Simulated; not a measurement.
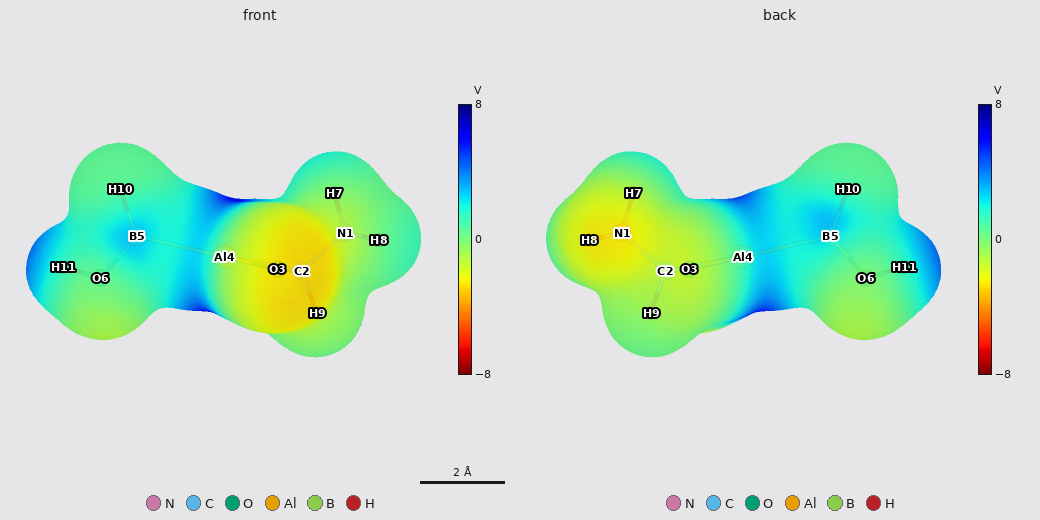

Figure. CH5AlBNO2. The electrostatic potential painted on the density surface at 0.004 e/bohr³, seen from the front and from behind; the colour scale runs from red (negative) to blue (positive).

The calculation used RHF/def2-SVP.

```xyz
11

N    -0.0131   -2.5135   -0.9449
C     0.2275   -1.6438    0.1472
O     1.4245   -0.8042    0.0538
Al    0.1025    0.2596    0.2161
B    -0.4476    2.3438    0.2478
O    -0.6398    2.9227    1.4437
H    -0.1029   -2.0352   -1.8212
H     0.7283   -3.1884   -1.0408
H     0.2688   -2.2330    1.0625
H    -0.5994    2.9987   -0.7560
H    -0.8835    3.8364    1.4124
```

Where is the surface potential most negative and most positive?

Answer. The most negative region (about −2.9 V) lies over O3, the most positive (about +5.8 V) over Al4. O3 is a likely acceptor of a hydrogen bond.

The run behind this (11 atoms in its input) took 35 s of wall time on 2 threads of Arm Neoverse V2, with a peak memory of 0.23 GiB. The host was shared, and the program was a development build.
